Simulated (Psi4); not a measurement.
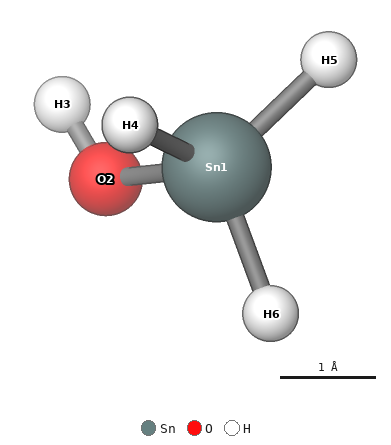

**Figure 1.** The structure as given in the input (ball-and-stick view, seen at a tilt; atoms are numbered from 1 in the order of the input). Sticks mark near contacts. Bond lengths as drawn: H–O 0.95 Å, H–Sn 1.64 to 1.67 Å and O–Sn 1.94 Å.

SnH4O: excited-state calculation

System: SnH4O (Sn(OH)H3).
Method: TDDFT (PBE0)/def2-SVP, RKS, core potentials def2 (Psi4 1.11).

The geometry comes from this level: GFN2-xTB.

## Input file (job.inp)
```python
memory 1600 MB

molecule {
  0 1
  Sn    -0.060220    -0.114290    -0.493920
  O     -0.069620    -0.117330     1.444490
  H      0.329190     0.619730     1.899900
  H      1.521950    -0.114420    -1.016810
  H     -0.865380     1.244450    -1.025730
  H     -0.855920    -1.518130    -0.807930
  symmetry c1
}

set basis def2-SVP
set reference rks
set puream true
set scf_type pk
set dft_radial_points 75
set dft_spherical_points 302
set save_jk true

from psi4.driver.procrouting.response.scf_response import tdscf_excitations
result, w = energy('pbe0', return_wfn=True)
states = tdscf_excitations(w, states=4, tda=False)
```

Run as:
```bash
psi4 job.inp job.out -n 1
```

## Output
```
Psi4 1.11 release

   => Loading Basis Set <=

    Name: DEF2-SVP
    Role: ORBITAL
    Keyword: BASIS

    !!!  WARNING: ECP capability is in beta. Please check occupations closely.  !!!

         ---------------------------------------------------------
                                   SCF
                              RKS Reference
                        1 Threads,   1525 MiB Core
         ---------------------------------------------------------

  ==> Geometry <==

    Molecular point group: c1
    Full point group: C1

    Geometry (in Angstrom), charge = 0, multiplicity = 1:

       Center              X                  Y                   Z               Mass
    ------------   -----------------  -----------------  -----------------  -----------------
         SN          -0.001595592263    -0.004613467945    -0.228958740445   119.902201630000
         O           -0.010995592263    -0.007653467945     1.709451259555    15.994914619570
         H            0.387814407737     0.729406532055     2.164861259555     1.007825032230
         H            1.580574407737    -0.004743467945    -0.751848740445     1.007825032230
         H           -0.806755592263     1.354126532055    -0.760768740445     1.007825032230
         H           -0.797295592263    -1.408453467945    -0.542968740445     1.007825032230

  Running in c1 symmetry.

  Rotational constants: A =      2.02538  B =      0.26744  C =      0.26442 [cm^-1]
  Rotational constants: A =  60719.44412  B =   8017.55890  C =   7927.21093 [MHz]
  Nuclear repulsion =   83.600143485588603

  Charge       = 0
  Multiplicity = 1
  Electrons    = 34
  Nalpha       = 17
  Nbeta        = 17

  ==> Algorithm <==

  SCF Algorithm Type is PK.
  DIIS enabled.
  MOM disabled.
  Fractional occupation disabled.
  Guess Type is SAD.
  Energy threshold   = 1.00e-06
  Density threshold  = 1.00e-06
  Integral threshold = 1.00e-12

  ==> Primary Basis <==

  Basis Set: DEF2-SVP
    Blend: DEF2-SVP
    Number of shells: 28
    Number of basis functions: 60
    Number of Cartesian functions: 63
    Spherical Harmonics?: true
    Max angular momentum: 2

  Core potential: DEF2-SVP
    Number of shells: 4
    Number of ECP primitives: 18
    Number of ECP core electrons: 28
    Max angular momentum: 3

  ==> DFT Potential <==

   => LibXC <=

    Version 7.1.2

   => Composite Functional: PBE0 <=

    PBE0 Hyb-GGA Exchange-Correlation Functional

    Deriv               =              1
    GGA                 =           TRUE
    Meta                =          FALSE

    Exchange Hybrid     =           TRUE
    MP2 Hybrid          =          FALSE

   => Exchange Functionals <=

    0.7500   Perdew, Burke & Ernzerhof

   => Exact (HF) Exchange <=

    0.2500               HF

   => Correlation Functionals <=

    1.0000   Perdew, Burke & Ernzerhof

   => LibXC Density Thresholds  <==

    XC_HYB_GGA_XC_PBEH:  1.00E-15

   => Molecular Quadrature <=

    Radial Scheme          =       TREUTLER
    Pruning Scheme         =           NONE
    Nuclear Scheme         =       TREUTLER

    Blocking Scheme        =         OCTREE
    BS radius alpha        =              1
    Pruning alpha          =              1
    Radial Points          =             75
    Spherical Points       =            302
    Total Points           =         130676
    Total Blocks           =           1034
    Max Points             =            255
    Max Functions          =             60
    Weights Tolerance      =       1.00E-15

  ==> Integral Setup <==

  Using in-core PK algorithm.
   Calculation information:
      Number of atoms:                   6
      Number of AO shells:              28
      Number of primitives:             55
      Number of atomic orbitals:        63
      Number of basis functions:        60

      Integral cutoff                 1.00e-12
      Number of threads:                 1

  Performing in-core PK
  Using 3350730 doubles for integral storage.
  We computed 82273 shell quartets total.
  Whereas there are 82621 unique shell quartets.

  ==> DiskJK: Disk-Based J/K Matrices <==

    J tasked:                  Yes
    K tasked:                  Yes
    wK tasked:                  No
    Memory [MiB]:              943
    Schwarz Cutoff:          1E-12

  Cached 100.0% of DFT collocation blocks in 0.197 [GiB].

  Minimum eigenvalue in the overlap matrix is 2.2355843964E-02.
  Reciprocal condition number of the overlap matrix is 5.4385431957E-03.
    Using symmetric orthogonalization.

  ==> Pre-Iterations <==

  SCF Guess: Superposition of Atomic Densities via on-the-fly atomic UHF (no occupation information).

   -------------------------
    Irrep   Nso     Nmo
   -------------------------
     A         60      60
   -------------------------
    Total      60      60
   -------------------------

  ==> Iterations <==

                        Total Energy        Delta E     RMS |[F,P]|

   @RKS iter SAD:  -290.16075083526300   -2.90161e+02   0.00000e+00
   @RKS iter   1:  -291.53695068055328   -1.37620e+00   1.21610e-02 DIIS/ADIIS
   @RKS iter   2:  -290.92594288178947    6.11008e-01   2.27428e-02 DIIS/ADIIS
   @RKS iter   3:  -291.74883450262928   -8.22892e-01   1.66582e-03 DIIS/ADIIS
   @RKS iter   4:  -291.75335241657672   -4.51791e-03   6.00492e-04 DIIS/ADIIS
   @RKS iter   5:  -291.75386679301459   -5.14376e-04   9.44630e-05 DIIS
   @RKS iter   6:  -291.75388468302157   -1.78900e-05   1.44710e-05 DIIS
   @RKS iter   7:  -291.75388500625746   -3.23236e-07   1.46221e-06 DIIS
   @RKS iter   8:  -291.75388501090623   -4.64877e-09   1.82043e-07 DIIS
  Energy and wave function converged.

  ==> Post-Iterations <==

   Electrons on quadrature grid:
      Ntotal   =   33.9999945751 ; deviation = -5.425e-06

    Orbital Energies [Eh]
    ---------------------

    Doubly Occupied:

       1A    -19.181615     2A     -5.149676     3A     -3.484200
       4A     -3.482042     5A     -3.481732     6A     -1.068575
       7A     -1.050572     8A     -1.049972     9A     -1.045218
      10A     -1.045153    11A     -0.949464    12A     -0.551910
      13A     -0.448800    14A     -0.358077    15A     -0.353446
      16A     -0.317550    17A     -0.290629

    Virtual:

      18A     -0.001018    19A      0.047347    20A      0.066087
      21A      0.070757    22A      0.116950    23A      0.195161
      24A      0.218343    25A      0.223392    26A      0.298982
      27A      0.344940    28A      0.352427    29A      0.450434
      30A      0.454901    31A      0.519456    32A      0.667180
      33A      0.731044    34A      0.771019    35A      0.780944
      36A      1.035715    37A      1.051097    38A      1.141521
      39A      1.278076    40A      1.363047    41A      1.431749
      42A      1.492533    43A      1.542795    44A      1.569391
      45A      1.666545    46A      1.693289    47A      1.742399
      48A      1.785737    49A      1.940740    50A      1.971858
      51A      2.278484    52A      2.703054    53A      2.787734
      54A      3.011889    55A      3.019091    56A      3.753752
      57A     14.871078    58A     14.925992    59A     15.300773
      60A     51.919650

    Final Occupation by Irrep:
              A
    DOCC [    17 ]
    NA   [    17 ]
    NB   [    17 ]

  @RKS Final Energy:  -291.75388501090623

   => Energetics <=

    Nuclear Repulsion Energy =             83.6001434855886032
    One-Electron Energy =                -649.0449552838512091
    Two-Electron Energy =                 295.0970746995408831
    DFT Exchange-Correlation Energy =     -21.4061479121844691
    Empirical Dispersion Energy =           0.0000000000000000
    VV10 Nonlocal Energy =                  0.0000000000000000
    Total Energy =                       -291.7538850109062309

Computation Completed

Properties will be evaluated at   0.000000,   0.000000,   0.000000 [a0]

Properties computed using the SCF density matrix

 Multipole Moments:

 ------------------------------------------------------------------------------------
     Multipole            Electronic (a.u.)      Nuclear  (a.u.)        Total (a.u.)
 ------------------------------------------------------------------------------------

 L = 1.  Multiply by 2.5417464519 to convert [e a0] to [Debye]
 Dipole X            :         -0.2145328            0.4559340            0.2414011
 Dipole Y            :         -0.5162339            0.9592478            0.4430140
 Dipole Z            :        -16.9435938           16.5309326           -0.4126612
 Magnitude           :                                                    0.6517861

 ------------------------------------------------------------------------------------

	total time  =          4 seconds =       0.07 minutes

******************************************************************************************
**********                               WARNING                                **********
**********       The names of excited state variables changed between 1.5       **********
**********     and 1.6. For a quick solution, remove the symmetry specifier     **********
**********   from the variable name. For full details, see 'Notes on Psivars'   **********
**********                        in the documentation.                         **********
******************************************************************************************

         ---------------------------------------------------------
                         TDSCF excitation energies
         ---------------------------------------------------------

  ==> Options <==

     Residual threshold  : 1.0000e-04
     Initial guess       : denominators
     Reference           : RHF
     Solver type         : RPA (Hamiltonian)

  ==> Requested Excitations <==

      4 singlet states with A symmetry

  ==> Seeking the lowest 4 singlet states with A symmetry

                        Generalized Hamiltonian Solver

  ==> Options <==

    Max number of iterations        = 60
    Eigenvector tolerance           = 1.0000e-04
    Max number of expansion vectors = 800

  => Iterations <=
                              Max[D[value]]     Max[|R|]   # vectors
  HamiltonianSolver iter   1:   3.05422e-01  1.46857e-01     16
  HamiltonianSolver iter   2:   6.40206e-03  4.60786e-02     24
  HamiltonianSolver iter   3:   3.56042e-04  1.77103e-02     32
  HamiltonianSolver iter   4:   3.37627e-05  4.89996e-03     40
  HamiltonianSolver iter   5:   2.52717e-06  1.61220e-03     48
  HamiltonianSolver iter   6:   2.02392e-07  5.57167e-04     56
  HamiltonianSolver iter   7:   1.84917e-08  1.86130e-04     62
  HamiltonianSolver iter   8:   1.32160e-09  6.05497e-05     66      Converged

******************************************************************************************
**********                               WARNING                                **********
**********  Length-gauge rotatory strengths are **NOT** gauge-origin invariant  **********
******************************************************************************************

                                    Excitation Energy         Total Energy        Oscillator Strength             Rotatory Strength
     #   Sym: GS->ES (Trans)        au              eV              au          au (length)    au (velocity)    au (length)    au (velocity)
    ---- -------------------- --------------- --------------- --------------- --------------- --------------- --------------- ---------------
     1        A->A (1 A)       0.22835         6.21367        -291.52554       0.0085          0.0316         -0.0007         -0.0011
     2        A->A (1 A)       0.26570         7.23016        -291.48818       0.0531          0.0855         -0.0003         -0.0001
     3        A->A (1 A)       0.29398         7.99957        -291.45991       0.0541          0.0679          0.0010          0.0012
     4        A->A (1 A)       0.30312         8.24832        -291.45076       0.0380          0.0586          0.0040          0.0050

Contributing excitations and de-excitations
Only contributions with abs(coeff) > 1.00e-01 will be printed:

Excited State    1 (1 A):   0.22835 au   199.53 nm f = 0.0085
  Sums of squares: Xssq =  1.000686e+00; Yssq =  6.859768e-04; Xssq - Yssq =  1.000000e+00
     17a  ->  18a     0.988697 (97.752%)
     17a  ->  19a     0.112635 ( 1.269%)

Excited State    2 (1 A):   0.26570 au   171.48 nm f = 0.0531
  Sums of squares: Xssq =  1.001664e+00; Yssq =  1.664383e-03; Xssq - Yssq =  1.000000e+00
     16a  ->  18a    -0.969771 (94.046%)
     17a  ->  21a    -0.179456 ( 3.220%)

Excited State    3 (1 A):   0.29398 au   154.99 nm f = 0.0541
  Sums of squares: Xssq =  1.001122e+00; Yssq =  1.122045e-03; Xssq - Yssq =  1.000000e+00
     14a  ->  18a     0.341834 (11.685%)
     14a  ->  19a     0.149234 ( 2.227%)
     16a  ->  21a    -0.117451 ( 1.379%)
     17a  ->  18a     0.132038 ( 1.743%)
     17a  ->  19a    -0.887181 (78.709%)
     17a  ->  20a    -0.191019 ( 3.649%)

Excited State    4 (1 A):   0.30312 au   150.31 nm f = 0.0380
  Sums of squares: Xssq =  1.000737e+00; Yssq =  7.373064e-04; Xssq - Yssq =  1.000000e+00
     15a  ->  18a    -0.874412 (76.460%)
     16a  ->  19a     0.134319 ( 1.804%)
     17a  ->  21a     0.451147 (20.353%)

******************************************************************************************
**********                               WARNING                                **********
**********       The names of excited state variables changed between 1.5       **********
**********     and 1.6. For a quick solution, remove the symmetry specifier     **********
**********   from the variable name. For full details, see 'Notes on Psivars'   **********
**********                        in the documentation.                         **********
******************************************************************************************

    Psi4 run time: 0:00:16.93
```

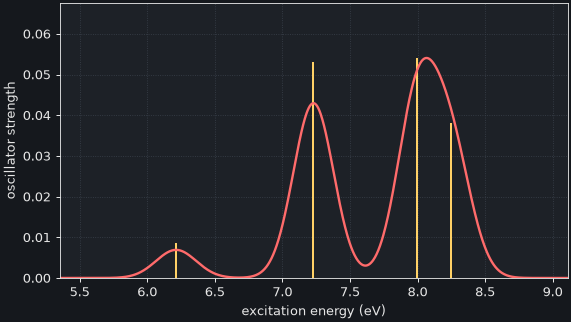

**Figure 2.** Computed excitations as sticks (degenerate states added up, dark ones marked on the axis), with a Gaussian envelope of 0.35 eV full width at half maximum, scaled to the tallest. Of the 4 states the lowest lies at 6.21 eV (f = 0.009); the strongest line is at 8.00 eV, or 155 nm (f = 0.054).

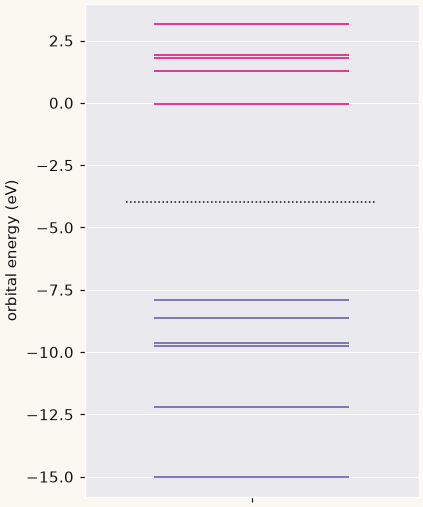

**Figure 3.** Orbital energies near the frontier; the dotted line parts filled from empty levels, and levels within 0.02 eV of each other stand side by side. Highest filled −7.91 eV, lowest empty −0.03 eV, 7.88 eV apart.

## Key numbers

- outcome: converged
- total energy: −291.753885 hartree
- basis functions: 60
- HOMO: −7.91 eV
- LUMO: −0.03 eV
- dipole moment: 1.66 D
- lowest excitation: 6.21 eV
- hardware: 1 thread of Intel Xeon @ 2.50GHz (Skylake/Cascade Lake), 16 GiB of memory available, shared host
- wall time: 18 s
- peak memory: 0.45 GiB
